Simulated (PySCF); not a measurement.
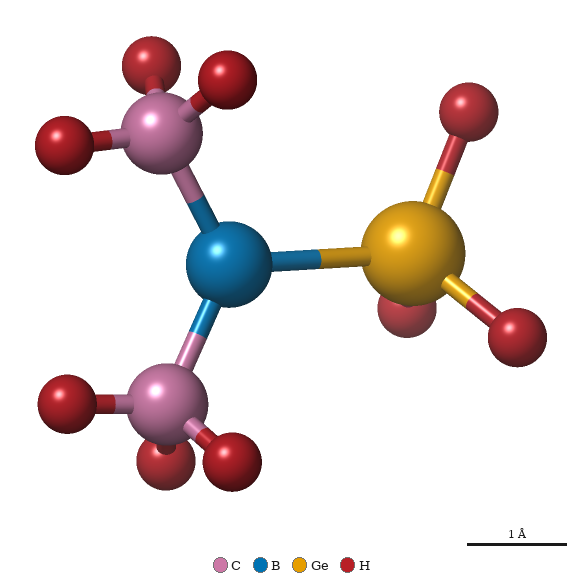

Rendered structure (ball-and-stick style).

The computed structure is the end point of a PBE0-D3(BJ)/def2-SVP optimisation. No frequency run is at hand to confirm it as a minimum.

**What is the molecular formula?**

C2H9BGe, 13 atoms: 2 carbon, 9 hydrogen, 1 boron and 1 germanium.

**How many bonds of each kind are drawn?**

6 C–H, 3 Ge–H, 2 C–B, 1 B–Ge.

Cost: the PBE0-D3(BJ)/def2-SVP geometry optimisation behind this (13 atoms in its input) needed 21 s (wall time) on one thread (processor not recorded).
